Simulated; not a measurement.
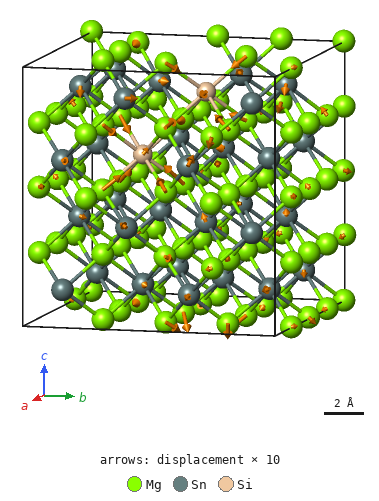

A relaxation of a crystal of Mg₆₄Sn₃₀Si₂ (a generated structure, set up in P1). The starting structure is drawn; orange arrows show the displacements, magnified 10 times.

The picture is a ball-and-stick view of the cell of the calculation (origin shifted), seen slightly off an axis.

All numbers below come from DFT, PBEsol, PAW, plane waves. (plane-wave cutoff 420 eV; k-point mesh 1 × 1 × 1; mesh shifted by (0.25, 0.25, 0.25); no spin polarisation; cell relaxed at fixed shape; force threshold 0.03 eV/Å; at most 80 steps)

Atoms of which element are displaced furthest, and by how much?

Answer. Magnesium: up to 0.17 Å, against 0.08 Å for tin.

What did the optimiser do to the structure, and how much energy did it gain?

Answer. Over 3 geometry steps the energy falls by 6.6 meV per atom. The largest force component goes from 0.54 to 0.028 eV/Å. The pressure goes from 0.08 to 0.04 GPa. A Mg atom moves most relative to the cell: 0.17 Å along [3 −2 3]. Largest moves by element: Mg 0.17 Å, Sn 0.08 Å, Si 0.07 Å. The drawn cell changes as follows: a = b = c 13.438 → 13.432 Å (0.0 %); the volume changes by −0.1 %. Some distances before and after: Mg–Si 2.968 → 2.790 Å, Mg–Si 2.944 → 2.789 Å, Mg–Si 2.943 → 2.814 Å, Mg–Si 2.915 → 2.786 Å. Bond angles that change, for instance: Sn–Mg–Si 108.3° → 112.0°, Sn–Mg–Si 107.8° → 111.0°, Sn–Mg–Sn 112.7° → 109.7°. Within 0.06 Å the space group is P1 at the start and Cmmm at the end; at a tighter tolerance it can be lower. Cost: 5.9 s on 1 × NVIDIA GB200 with 8 threads of Arm Neoverse-V2, peak memory 2.2 GiB.
